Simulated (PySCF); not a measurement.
# Run report: Si₂H₅Cl, single-point calculation

System: Si₂H₅Cl.
Method: RKS SPW92 (LDA)/def2-TZVPP, density fitting (PySCF 2.14.0).

The geometry is the reactant side of a reaction. The reaction was set up to form Si1–Cl3 and to break Si1–Si2 and Si2–Cl3 (atoms counted from 1 in the order of the input); sticks are drawn by distance alone. The geometry comes from this level: PBE0-D4/def2-TZVP.

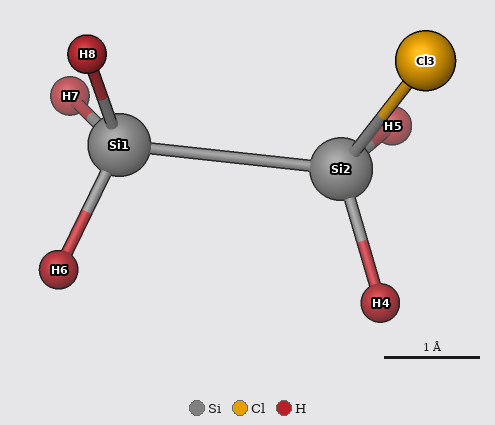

**Figure 1.** The structure (ball-and-stick view, seen at a tilt; atoms are numbered from 1 in the order of the input). Bond lengths as drawn: Cl–Si 2.06 Å, H–Si 1.48 to 1.49 Å and Si–Si 2.35 Å.

Input
```python
import json, numpy as np
from pyscf import gto, scf, dft, mp, cc
EV, BOHR = 27.211386245988, 0.529177210903
mol = gto.M(atom="""
Si -0.590171 -0.056056 1.054515
Si 0.461141 0.150878 -1.038107
Cl 2.096515 -1.106308 -1.112253
H -0.445435 -0.231306 -2.150157
H 0.948921 1.533012 -1.274331
H -1.983455 -0.544029 0.876384
H -0.630928 1.265236 1.735916
H 0.165410 -1.020144 1.894495
""", basis="def2-tzvpp", charge=0, spin=0, max_memory=8670, verbose=0)
def mean_field(mol, dm=None):
    mf = dft.RKS(mol, xc="slater,pw").density_fit()
    mf.conv_tol = 1e-9; mf.grids.level = 4
    mf.kernel(dm0=dm)
    if not mf.converged: mf = mf.newton().run(mf.mo_coeff, mf.mo_occ)
    assert mf.converged
    return mf
def d4(mol):
    return 0.0, np.zeros((8, 3))
def energy_and_gradient(mol, dm=None):
    mf = mean_field(mol, dm); e, g = d4(mol)
    return mf, (mf.e_tot + e) * EV, (mf.nuc_grad_method().kernel()[:8] + g) * EV / BOHR
out = {}
mf = mean_field(mol); e = d4(mol)[0]
out.update(energy=(mf.e_tot + e) * EV, converged=True, dispersion=e * EV)
out['s2'] = mf.spin_square()[0]; out['nelec'] = mol.nelec
print(f"Total energy {out['energy']:.6f} eV, <S^2> {out['s2']:.4f}")
json.dump(out, open("out.json", "w"), default=float)
```

Run on 4 threads of Arm Neoverse N1, 23 GiB of memory available, shared host.

Run as:
```bash
OMP_NUM_THREADS=4 python run.py
```

Output
```
Total energy -28256.283548 eV, <S^2> 0.0000
```

Key numbers

| quantity | value |
| --- | --- |
| outcome | converged |
| total energy | −28256.2835 eV |
| wall time | 9.2 s (CPU time 32 s) |
| peak memory | 0.35 GiB |
